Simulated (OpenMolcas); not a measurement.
## Single-point calculation, with input and output: BNH$_{6}$

- system: BNH$_{6}$
- method: FNO-MP2/Ahlrichs_VTZ, RHF, in an applied electric field (OpenMolcas 26.06)

The geometry comes from this level: PBE0-D4/def2-TZVP.

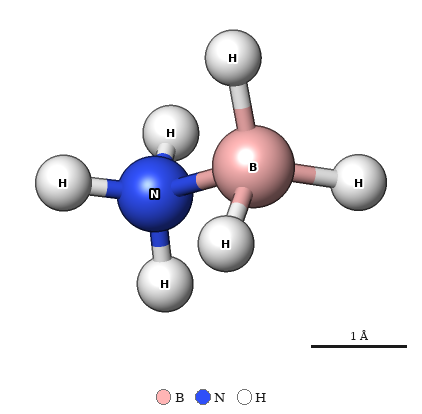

The structure as given in the input (ball-and-stick view, seen at a tilt).

**Input**
```
>>> EXPORT MOLCAS_PRINT=2

&GATEWAY
 Coord
 input.xyz
 Basis
 Ahlrichs_VTZ
 Group
 xy

&SEWARD
 Low

&FFPT
 Dipole
 Y 0.002

&SCF
 PrOrbitals
 1 1

&MBPT2
 FNOMP2
 0.4
 DoMP2
 Frozen
 2
```

**File input.xyz**
```
8

B     -0.191300     0.250800    -0.775400
N      0.206500    -0.255100     0.731700
H     -0.078200    -0.728400    -1.481000
H     -1.332600     0.649700    -0.687200
H      0.604400     1.126600    -1.038400
H      0.140800     0.507000     1.398700
H      1.156600    -0.611300     0.755300
H     -0.414000    -0.996500     1.040500
```

Run on 1 thread of Arm Neoverse V2, 24 GiB of memory available, shared host.

Command:
```bash
export MOLCAS_MEM=1860
pymolcas calc.inp > calc.log
```

**What the program printed**
```
--- Start Module: gateway ---

                                              &GATEWAY

                       available to each process: 1.9 GB of memory, 1 thread

 Symmetry operators do not match the geometry
--- Stop Module: gateway /rc=_RC_INPUT_ERROR_ ---

.####################.
.# User input error #.
.####################.

    Timing: Wall=0.03 User=0.01 System=0.01
```

**Outcome**

- outcome: refused by the program

**Diagnosis**

Some settings of this run were drawn to be unusual or wrong (group set to xy (from default)). The program refused the input.

Timing: the OpenMolcas run behind this (8 atoms in its input) lasted 0.2 s of wall time on one thread of Arm Neoverse V2. The machine was shared, so the time is rough.
